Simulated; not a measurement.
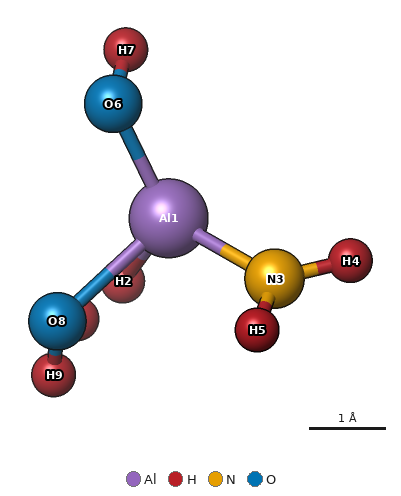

**Figure 1.** The starting structure (ball-and-stick view, seen at a tilt; atoms are numbered from 1 in the order of the input). Sticks mark near contacts. Bond lengths as drawn: Al–H 1.91 Å, Al–N 1.92 Å, Al–O 1.78 to 2.08 Å, H–N 1.06 Å and H–O 1.01 Å.

Run report: AlNH6O2, geometry relaxation

The run: geometry relaxation of AlNH6O2. Method and program: RHF/def2-SVP.

The input holds or restrains some coordinates. It belongs to a series of runs on one base structure; here: pulled along the bonds that form and break, towards end B. Figures and captions count atoms from 1; the log counts them from 0 in places.

### The program's output
```
The last accepted step is kept in [file] (removed where the run ends without a failure and the disk answers)
Engine: dft, aarch64-unknown-linux-gnu
Functional definition: HF
  exchange = exact_x
  correlation = 0
936 factors; integrals over basis functions are off by at most 3.5e-4 eV
mean field evaluation 1: about -12218.3976 eV, gradient 5.8e1 eV
mean field evaluation 2: about -12218.4421 eV, gradient 5.8e1 eV
mean field evaluation 4: about -12225.5745 eV, gradient 3.9e0 eV
mean field evaluation 8: about -12225.6406 eV, gradient 4.1e-1 eV
mean field -12225.64163003 eV, -449.2840430661 hartree, gradient 2.3e-5 eV, S^2 0.000000; 0 other end points of the search recorded, 0 dependent functions left out
the calculation of the forces begins
reference -12225.64163003 eV, -449.2840430661 hartree; 21, 21 occupied and 69, 69 virtual orbitals, 936 factors
relax step   1: F+E_penalty+E_count = -12225.64163003 eV  Δ(F+E_penalty+E_count) = +0.000e0 eV  max|allowed force component| = 5.239e0 eV/Å  E_restraint = 21.28633197 eV  max|allowed force component, restraints' pulls added| = 2.696e1 eV/Å  Δτ_max = 0.0000 Å  (38 SCF iters, accepted)
  distance Al 0 - O 7 = 2.0800 Å
  distance H 9 - H 1 = 1.0026 Å
  distance Al 0 - H 1 = 1.9100 Å
  distance H 9 - O 7 = 1.5106 Å
these checks for a lower state are left out or cut short: starts, cluster_reference, orbital_swaps, neighbouring_geometries, increment
936 factors; integrals over basis functions are off by at most 5.0e-4 eV
mean field evaluation 16: about -12227.3820 eV, gradient 9.3e-1 eV
mean field -12227.38604167 eV, -449.3481490114 hartree, gradient 3.9e-5 eV, S^2 0.000000; 0 other end points of the search recorded, 0 dependent functions left out
[... from here on the field's lines of each further geometry are left out, up to the last ...]
relax step   2: F+E_penalty+E_count = -12227.38604167 eV  Δ(F+E_penalty+E_count) = -1.744e0 eV  max|allowed force component| = 5.668e0 eV/Å  E_restraint = 8.01889843 eV  max|allowed force component, restraints' pulls added| = 1.575e1 eV/Å  Δτ_max = 0.1949 Å  (33 SCF iters, accepted)
relax step   3: F+E_penalty+E_count = -12228.73210245 eV  Δ(F+E_penalty+E_count) = -1.346e0 eV  max|allowed force component| = 4.300e0 eV/Å  E_restraint = 1.65489884 eV  max|allowed force component, restraints' pulls added| = 8.160e0 eV/Å  Δτ_max = 0.1949 Å  (32 SCF iters, accepted)
relax step   4: F+E_penalty+E_count = -12229.75950049 eV  Δ(F+E_penalty+E_count) = -1.027e0 eV  max|allowed force component| = 3.028e0 eV/Å  E_restraint = 0.03491248 eV  max|allowed force component, restraints' pulls added| = 2.452e0 eV/Å  Δτ_max = 0.1946 Å  (30 SCF iters, accepted)
relax step   5: F+E_penalty+E_count = -12230.08739516 eV  Δ(F+E_penalty+E_count) = -3.279e-1 eV  max|allowed force component| = 1.670e0 eV/Å  E_restraint = 0.06992272 eV  max|allowed force component, restraints' pulls added| = 1.086e0 eV/Å  Δτ_max = 0.1906 Å  (30 SCF iters, accepted)
relax step   6: F+E_penalty+E_count = -12230.20261797 eV  Δ(F+E_penalty+E_count) = -1.152e-1 eV  max|allowed force component| = 1.161e0 eV/Å  E_restraint = 0.08573492 eV  max|allowed force component, restraints' pulls added| = 1.405e0 eV/Å  Δτ_max = 0.1515 Å  (30 SCF iters, accepted)
relax step   7: F+E_penalty+E_count = -12230.31765484 eV  Δ(F+E_penalty+E_count) = -1.150e-1 eV  max|allowed force component| = 1.509e0 eV/Å  E_restraint = 0.06751641 eV  max|allowed force component, restraints' pulls added| = 6.208e-1 eV/Å  Δτ_max = 0.1999 Å  (31 SCF iters, accepted)
relax step   8: F+E_penalty+E_count = -12230.40982023 eV  Δ(F+E_penalty+E_count) = -9.217e-2 eV  max|allowed force component| = 1.550e0 eV/Å  E_restraint = 0.06770258 eV  max|allowed force component, restraints' pulls added| = 2.533e-1 eV/Å  Δτ_max = 0.1998 Å  (30 SCF iters, accepted)
relax step   9: F+E_penalty+E_count = -12230.43128437 eV  Δ(F+E_penalty+E_count) = -2.146e-2 eV  max|allowed force component| = 1.569e0 eV/Å  E_restraint = 0.06624875 eV  max|allowed force component, restraints' pulls added| = 2.612e-1 eV/Å  Δτ_max = 0.1417 Å  (31 SCF iters, accepted)
the calculation of the forces begins
reference -12230.44220594 eV, -449.4604609767 hartree; 21, 21 occupied and 69, 69 virtual orbitals, 936 factors
relax step  10: F+E_penalty+E_count = -12230.44220594 eV  Δ(F+E_penalty+E_count) = -1.092e-2 eV  max|allowed force component| = 1.571e0 eV/Å  E_restraint = 0.06794205 eV  max|allowed force component, restraints' pulls added| = 5.451e-2 eV/Å  Δτ_max = 0.0811 Å  (31 SCF iters, accepted)
```

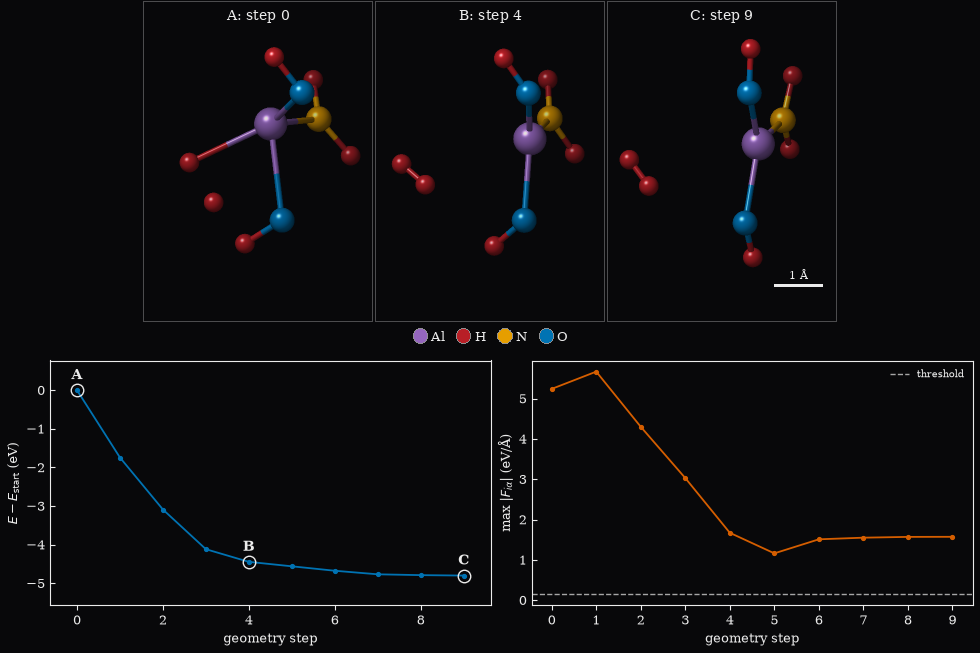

**Figure 2.** Frames of the restrained relaxation (ball-and-stick view, seen at a tilt) above the curves, on which the letters mark them (the first geometry is step 0 here and step 1 in the log).

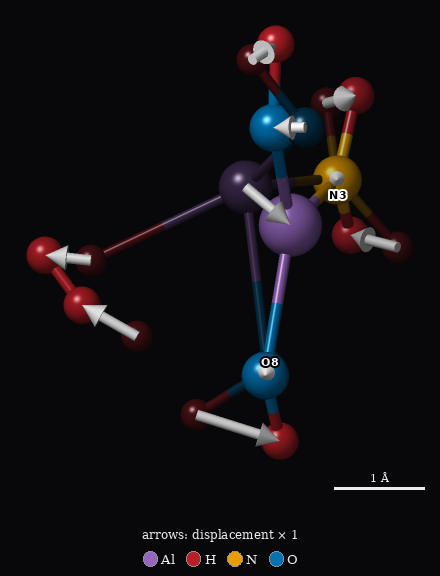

**Figure 3.** Start (faint) and end (solid) with the displacements as white arrows, at true length (ball-and-stick view, seen at a tilt). The two geometries are laid on each other by the best rigid fit. After 9 geometry steps the energy has fallen by 4.801 eV. The largest force component goes from 5.2 to 1.6 eV/Å. H9 moves most after the best rigid fit: 0.98 Å. By element the largest moves are H 0.98 Å, Al 0.67 Å, O 0.37 Å, N 0.14 Å. Among the contacts that change: Al1–H2 1.910 → 2.761 Å, Al1–O8 2.080 → 1.739 Å, H2–H10 1.003 → 0.713 Å, Al1–N3 1.920 → 1.765 Å. New bonds form: H2–H10 (1.00 → 0.71 Å). Among the angles that change: Al1–O6–H7 109.5° → 135.2°, N3–Al1–O8 96.8° → 120.6°, Al1–O8–H9 109.5° → 126.6°. (Atoms are counted from 1 in the order of the input.)

```
  distance Al 0 - O 7 = 1.7393 Å
  distance H 9 - H 1 = 0.7125 Å
  distance Al 0 - H 1 = 2.7615 Å
  distance H 9 - O 7 = 2.2205 Å
936 factors; integrals over basis functions are off by at most 3.4e-4 eV
mean field -12230.44220594 eV, -449.4604609767 hartree, gradient 4.0e-5 eV, S^2 0.000000; 1 other end points of the search recorded, 0 dependent functions left out
the calculation of the forces begins
reference -12230.44220594 eV, -449.4604609767 hartree; 21, 21 occupied and 69, 69 virtual orbitals, 936 factors
Total energy: -12230.44220594 eV, -449.4604609767 hartree
Atom 0 at     0.003980     0.603954    -0.276115 Å, force    -0.060472     0.984744     0.599574 eV/Å
Atom 1 at    -0.037305    -0.233116     2.355133 Å, force     0.044612    -1.570980     0.363676 eV/Å
Atom 2 at     1.535203     0.026341    -0.937791 Å, force     0.004335     0.026788     0.002026 eV/Å
Atom 3 at     1.651656    -0.786514    -1.511038 Å, force    -0.009332    -0.006876     0.003110 eV/Å
Atom 4 at     2.422899     0.470548    -0.805127 Å, force     0.014782    -0.005170    -0.001156 eV/Å
Atom 5 at    -1.456342    -0.172041    -0.570199 Å, force     0.003090     0.020588     0.016374 eV/Å
Atom 6 at    -1.712180    -0.973125    -0.985647 Å, force     0.001373    -0.002085    -0.017311 eV/Å
Atom 7 at    -0.058693     2.063222     0.668135 Å, force     0.058834    -0.810511    -0.843528 eV/Å
Atom 8 at     0.652208     2.658140     0.830341 Å, force    -0.011443     0.014890    -0.015434 eV/Å
Atom 9 at    -0.055825     0.463892     2.208509 Å, force    -0.045777     1.348611    -0.107331 eV/Å
Dipole moment:     0.545495    -0.271352    -0.259158 e Å
```

### Trajectory as extended XYZ (Å, eV, eV/Å), 10 frames, from step=1 to step=10
```
10
Properties=species:S:1:pos:R:3:forces:R:3 step=1 energy=-12225.64163
Al    0.0000    0.0000    0.0000    1.4955   5.2395  -2.0821
H     0.0000    0.0000    1.9100    0.0262   0.7212   0.0010
N     1.6627    0.0000   -0.9600   -0.9565  -1.5208   0.9836
H     2.1293   -0.9179   -1.2118   -0.5201   2.7007   0.1363
H     2.1141    0.9179   -1.2382   -0.8088  -2.4317   0.6677
O    -1.5415    0.0000   -0.8900    0.0292  -3.9289   2.4747
H    -2.0512   -0.8467   -0.6815    1.0811   2.7013  -1.0039
O     0.0932    1.9717    0.6559    0.5987  -2.4144   2.8110
H     0.4919    2.0000    1.5834    0.2116   2.1348  -2.6587
H     0.0471    0.9963    1.8084   -1.1567  -3.2017  -1.3296
10
Properties=species:S:1:pos:R:3:forces:R:3 step=2 energy=-12227.38604
Al    0.0195    0.1202   -0.1522    0.9497   5.6682  -1.0655
H     0.0020    0.0455    2.0947    0.0100   0.5000   0.1737
N     1.6652   -0.0076   -0.9612   -0.8085  -1.1567   0.6048
H     2.1274   -0.8988   -1.2122   -0.2206   1.8483  -0.0576
H     2.1100    0.8950   -1.2333   -0.4294  -1.8314   0.5110
O    -1.5558   -0.0203   -0.8878    0.4680  -2.5925   1.6953
H    -2.0453   -0.8370   -0.6841    0.3917   1.4430  -0.6745
O     0.1083    1.9745    0.5735    1.1044  -2.3435   2.6778
H     0.4854    2.0192    1.5344   -0.8775   1.0531  -4.2236
H     0.0287    0.8304    1.9045   -0.5878  -2.5885   0.3585
10
Properties=species:S:1:pos:R:3:forces:R:3 step=3 energy=-12228.73210
Al    0.0352    0.2688   -0.2773    0.0635   4.2997  -0.2252
H    -0.0031    0.0411    2.2274   -0.0861  -2.8626   1.0967
N     1.6602   -0.0165   -0.9586   -0.4898  -0.4479   0.2452
H     2.1242   -0.8814   -1.2135   -0.0159   1.0038  -0.1898
H     2.1076    0.8700   -1.2271   -0.0116  -1.3451   0.3178
O    -1.5521   -0.0429   -0.8757    0.9171  -1.0416   0.9801
H    -2.0413   -0.8310   -0.6861   -0.0958   0.2937  -0.3007
O     0.1338    1.9797    0.4903    0.8520  -2.0709   2.5061
H     0.4643    2.0279    1.4560   -0.9301   0.5190  -4.0477
H     0.0168    0.7056    2.0408   -0.2033   1.6518  -0.3824
10
Properties=species:S:1:pos:R:3:forces:R:3 step=4 energy=-12229.75950
Al    0.0342    0.4422   -0.3654   -0.1056   1.4902  -0.2357
H    -0.0092   -0.0335    2.3409    0.0160  -3.0279   1.0571
N     1.6451   -0.0162   -0.9523   -0.6139   0.0639   0.2052
H     2.0989   -0.8662   -1.2213    0.0079   0.2731  -0.2177
H     2.1386    0.8271   -1.2132    0.3806  -0.6098   0.1124
O    -1.5239   -0.0504   -0.8493    0.5175  -0.5723   0.5613
H    -2.0147   -0.8380   -0.6752    0.0498   0.2478  -0.2134
O     0.1265    1.9858    0.4435   -0.2796  -0.7815  -0.3946
H     0.4612    2.0495    1.3204    0.1824   0.4881  -0.2914
H    -0.0110    0.6208    2.1481   -0.1550   2.4284  -0.5831
10
Properties=species:S:1:pos:R:3:forces:R:3 step=5 energy=-12230.08740
Al    0.0116    0.5359   -0.3870    1.1067   1.6703   0.4475
H     0.0109   -0.1380    2.3087    0.2277  -1.3660   0.5800
N     1.6021   -0.0164   -0.9464   -0.0529   0.7883   0.1098
H     2.0008   -0.8813   -1.2515   -0.0752   0.1366  -0.1190
H     2.2232    0.7751   -1.1095   -0.0395  -0.8469   0.1308
O    -1.4797   -0.0656   -0.7709   -0.7560  -0.7757   0.0761
H    -1.9210   -0.8796   -0.6077   -0.0796   0.1233  -0.1906
O     0.0580    2.0771    0.4485    0.2749  -0.9140   0.0857
H     0.5521    2.2043    1.2562   -0.3004   0.1323  -0.8796
H    -0.1124    0.5098    2.0357   -0.3058   1.0520  -0.2406
10
Properties=species:S:1:pos:R:3:forces:R:3 step=6 energy=-12230.20262
Al    0.0314    0.5713   -0.3978   -0.5662   1.0237   0.5127
H    -0.0933   -0.1671    2.2777    0.1416  -1.1607   0.4402
N     1.5873    0.0134   -0.9752    0.7758   0.7820  -0.0319
H     1.9511   -0.8486   -1.3305   -0.0918   0.1420  -0.0711
H     2.2795    0.7659   -1.0324   -0.3168  -0.9633   0.0177
O    -1.4808   -0.1114   -0.7130    0.2860  -0.0864   0.1553
H    -1.8801   -0.9472   -0.5570   -0.0206   0.0574  -0.1133
O     0.0582    2.0842    0.4739    0.7647  -0.6285   0.3397
H     0.6792    2.2557    1.1919   -0.7722  -0.0622  -1.1331
H    -0.1870    0.5050    2.0387   -0.2005   0.8959  -0.1163
10
Properties=species:S:1:pos:R:3:forces:R:3 step=7 energy=-12230.31766
Al    0.0056    0.5875   -0.3473   -0.2230   0.9853   0.4457
H    -0.0706   -0.1487    2.3168    0.1545  -1.5090   0.5191
N     1.5687   -0.0005   -0.8943    0.6208  -0.0543  -0.4976
H     1.8134   -0.7958   -1.4655   -0.2849   0.2427   0.2929
H     2.3272    0.6625   -0.9454   -0.0743  -0.2277   0.1299
O    -1.4688   -0.1366   -0.7045   -0.0154  -0.2229   0.1469
H    -1.8112   -1.0140   -0.7121    0.0717   0.2358  -0.0842
O     0.0103    2.0933    0.5266    0.2150  -0.7420  -0.3989
H     0.7172    2.3491    1.1046   -0.2667   0.0364  -0.3483
H    -0.1461    0.5246    2.0973   -0.1976   1.2557  -0.2055
10
Properties=species:S:1:pos:R:3:forces:R:3 step=8 energy=-12230.40982
Al   -0.0022    0.5946   -0.3166   -0.0225   1.0800   0.5293
H    -0.0323   -0.1752    2.3366    0.1472  -1.5496   0.4328
N     1.5489    0.0138   -0.9205    0.1401   0.0514  -0.0869
H     1.7022   -0.7717   -1.5250   -0.0150   0.0527   0.0866
H     2.3986    0.5413   -0.8281   -0.0492  -0.1372  -0.0151
O    -1.4658   -0.1516   -0.6471   -0.1119  -0.2232   0.0179
H    -1.7542   -1.0206   -0.8623    0.0511   0.1767  -0.0181
O    -0.0515    2.0769    0.5934    0.2365  -0.7108  -0.6279
H     0.7045    2.4992    0.9733   -0.2157  -0.0375  -0.1687
H    -0.1025    0.5146    2.1723   -0.1606   1.2976  -0.1498
10
Properties=species:S:1:pos:R:3:forces:R:3 step=9 energy=-12230.43128
Al    0.0085    0.6134   -0.2950   -0.0525   1.0067   0.6510
H    -0.0529   -0.2298    2.3344    0.1149  -1.5689   0.3756
N     1.5462    0.0372   -0.9428   -0.0225   0.0914   0.0344
H     1.6688   -0.8051   -1.4673    0.0258  -0.0649  -0.0671
H     2.4217    0.5188   -0.8693   -0.0085  -0.0385   0.0157
O    -1.4540   -0.1566   -0.5883    0.0378   0.0638   0.0565
H    -1.7174   -0.9935   -0.9162   -0.0286  -0.0650  -0.0710
O    -0.0512    2.0704    0.6555   -0.2122  -1.0089  -0.9618
H     0.6870    2.6013    0.8766    0.2605   0.2466   0.0731
H    -0.1111    0.4651    2.1886   -0.1149   1.3376  -0.1063
10
Properties=species:S:1:pos:R:3:forces:R:3 step=10 energy=-12230.44221
Al    0.0040    0.6040   -0.2761   -0.0605   0.9847   0.5996
H    -0.0373   -0.2331    2.3551    0.0446  -1.5710   0.3637
N     1.5352    0.0263   -0.9378    0.0043   0.0268   0.0020
H     1.6517   -0.7865   -1.5110   -0.0093  -0.0069   0.0031
H     2.4229    0.4705   -0.8051    0.0148  -0.0052  -0.0012
O    -1.4563   -0.1720   -0.5702    0.0031   0.0206   0.0164
H    -1.7122   -0.9731   -0.9856    0.0014  -0.0021  -0.0173
O    -0.0587    2.0632    0.6681    0.0588  -0.8105  -0.8435
H     0.6522    2.6581    0.8303   -0.0114   0.0149  -0.0154
H    -0.0558    0.4639    2.2085   -0.0458   1.3486  -0.1073
```

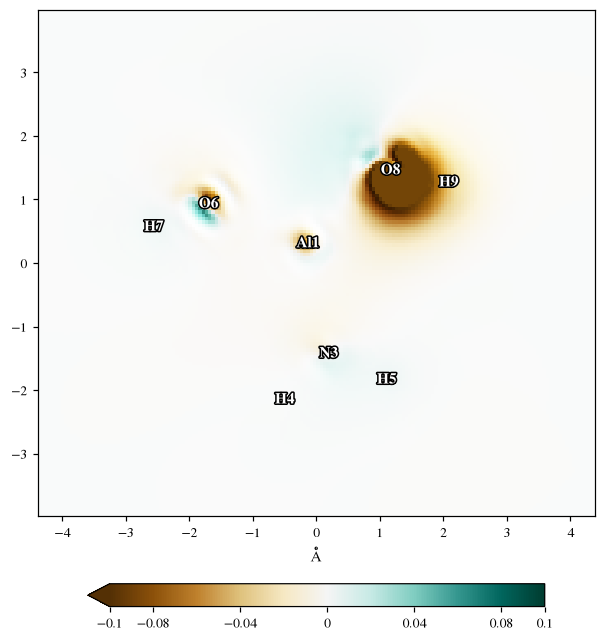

**Figure 4.** The HOMO−1 on the plane of atoms Al1, N3 and H4 (values in Å⁻³ᐟ²; the overall sign is arbitrary). Its energy is −12.83 eV.

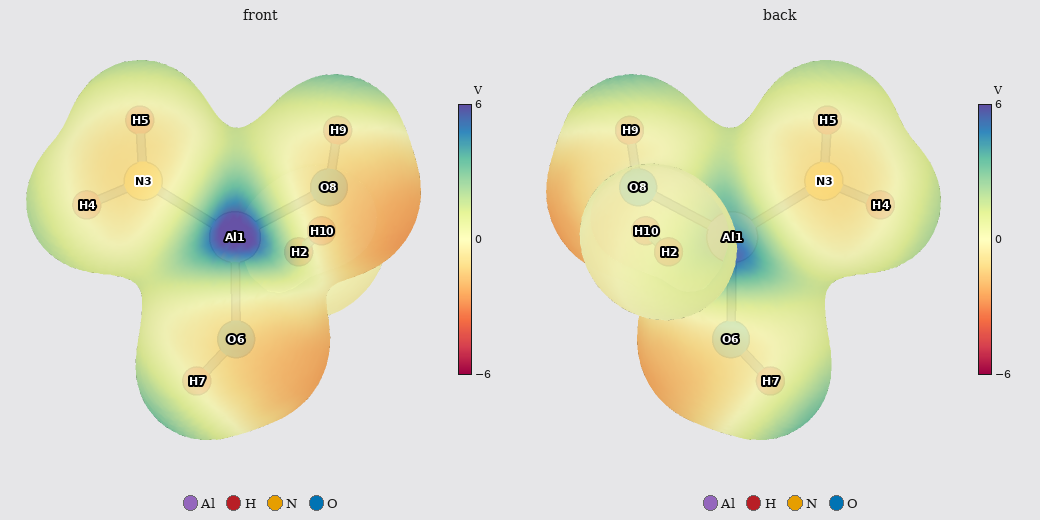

**Figure 5.** The electrostatic potential painted on the density surface at 0.004 e/bohr³, seen at a tilt and from behind; the colour scale runs from red (negative) to blue (positive).

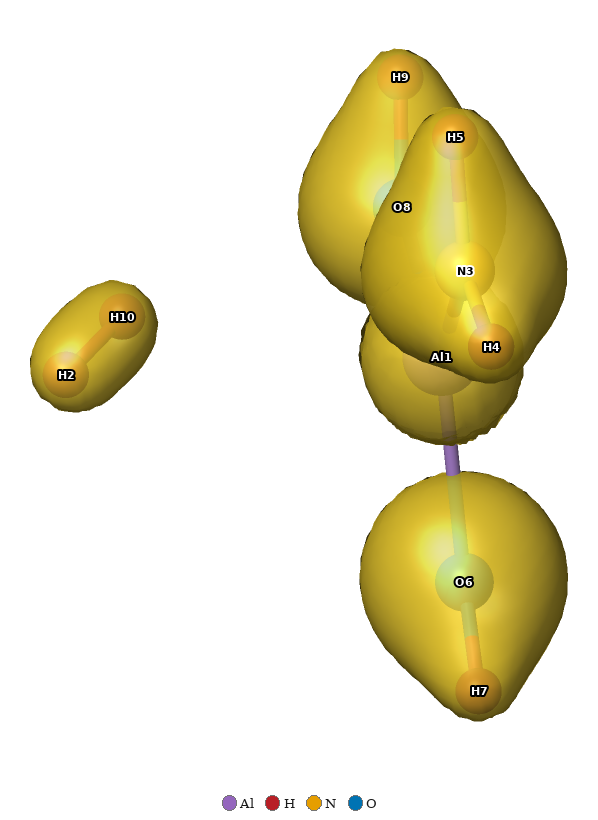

**Figure 6.** Isosurface of the electron density at 1 e/Å³ (yellow), seen at an oblique angle. At this value the surface falls into five separate pieces. It is pinched off along the Al···H (2.49 Å), Al–O (1.68 Å) and Al–N (1.77 Å) contacts. On the grid the lowest density along these lines, outside the cores, is 0.08 e/Å³ (Al···H, 2.49 Å), 0.71 e/Å³ (Al–O, 1.68 Å), 0.73 e/Å³ (Al–N, 1.77 Å) and 1.9 e/Å³ (H–H, 0.71 Å).

This output came from the following input.

### Input file
```yaml
crystal:
  periodic: [false, false, false]
  atoms:
    - { symbol: Al, position_ang: [0.0, 0.0, 0.0] }
    - { symbol: H, position_ang: [0.0, 0.0, 1.91] }
    - { symbol: "N", position_ang: [1.6627, 0.0, -0.96] }
    - { symbol: H, position_ang: [2.1293, -0.9179, -1.2118] }
    - { symbol: H, position_ang: [2.1141, 0.9179, -1.2382] }
    - { symbol: O, position_ang: [-1.5415, 0.0, -0.89] }
    - { symbol: H, position_ang: [-2.0512, -0.8467, -0.6815] }
    - { symbol: O, position_ang: [0.0932, 1.9717, 0.6559] }
    - { symbol: H, position_ang: [0.4919, 2.0, 1.5834] }
    - { symbol: H, position_ang: [0.0471, 0.9963, 1.8084] }
basis:
  gaussian: { orbitals: def2-SVP }
hamiltonian:
  xc: hf
relax:
  f_tol: 0.15
  max_steps: 25
  restrain:
    - { distance: [0, 7], at: 1.78, k: 30.0 }
    - { distance: [9, 1], at: 0.66, k: 30.0 }
    - { distance: [0, 1], at: 2.76, k: 30.0 }
    - { distance: [9, 7], at: 2.21, k: 30.0 }
output:
  orbitals: {}
```

Launch command:
```bash
dft run input.yaml --threads 1 --pin off --max-ram 2048MiB --backend cpu --events-out ev --progress --plain --runs-dir out
```

### Summary

- outcome: converged under the restraints of the input
- total energy: −12230.4422 eV
- mean-field energy: −12230.4422 eV
- largest force (length of the vector) at the end, held atoms and coordinates included: 1.613 eV/Å
- hardware: 1 thread of Arm Neoverse V1, 24 GiB of memory available, shared host
- wall time: 16 s
- peak memory: 0.15 GiB
